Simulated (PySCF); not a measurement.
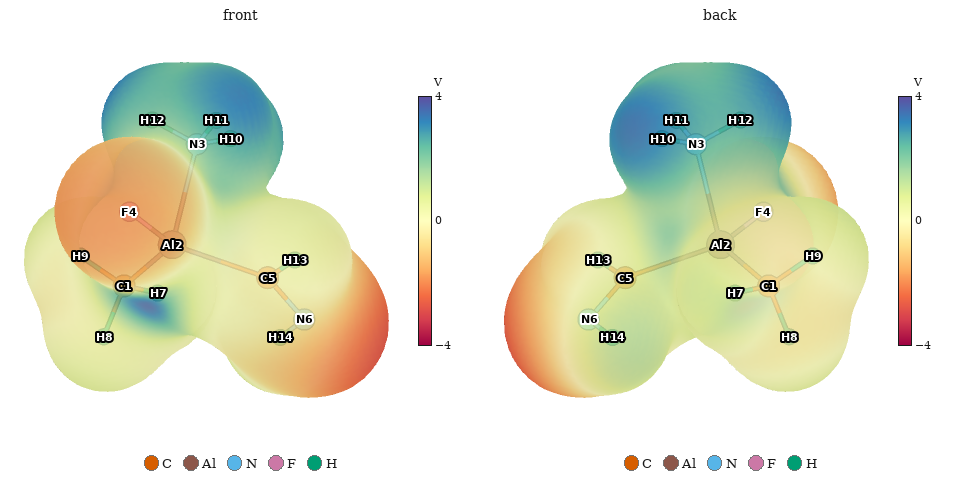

The picture shows: C2H8AlFN2. The electrostatic potential painted on the density surface at 0.004 e/bohr³, seen from the front and from behind; the colour scale runs from red (negative) to blue (positive).

Geometry: GFN2-xTB.

Theory: PBE0/pcSseg-1, SCF density, gas phase, non-relativistic in PySCF 2.14.0.

Input file:

```
{"job": {"kind": "nmr", "xc": "PBE0", "basis": "pcSseg-1"}, "charge": 0, "multiplicity": 1}
C      1.586000    -0.628055     0.842740
Al     0.382752    -0.011550    -0.623167
N     -0.438376     1.791202     0.130607
F      0.960498     0.813093    -1.953162
C     -1.333887    -1.019311    -0.968457
N     -1.807013    -1.975727    -0.275564
H      1.046662    -0.917227     1.748535
H      2.160748    -1.510509     0.543647
H      2.329385     0.115247     1.147855
H     -1.040621     1.746584     0.946187
H     -0.970465     2.179817    -0.644777
H      0.330147     2.428464     0.325416
H     -1.992284    -0.776165    -1.818708
H     -1.214225    -2.236336     0.516945
```

Launched as:

```sh
OMP_NUM_THREADS=1 python probes_run.py task.json out
```

> Describe the electrostatic potential map.

The most negative region (about −2.7 V) lies over N6, the most positive (about +3.4 V) over Al2, H10 and H12. N6 is a likely acceptor of a hydrogen bond.

> How polar is the molecule by this calculation?

Its dipole moment is 5.72 D.

Run time: the PBE0/pcSseg-1 NMR shielding run behind this (14 atoms in its input) needed 38 s of wall time on one thread of Arm Neoverse N1, with a peak memory of 0.71 GiB. The host was shared with other jobs, which can slow a run.
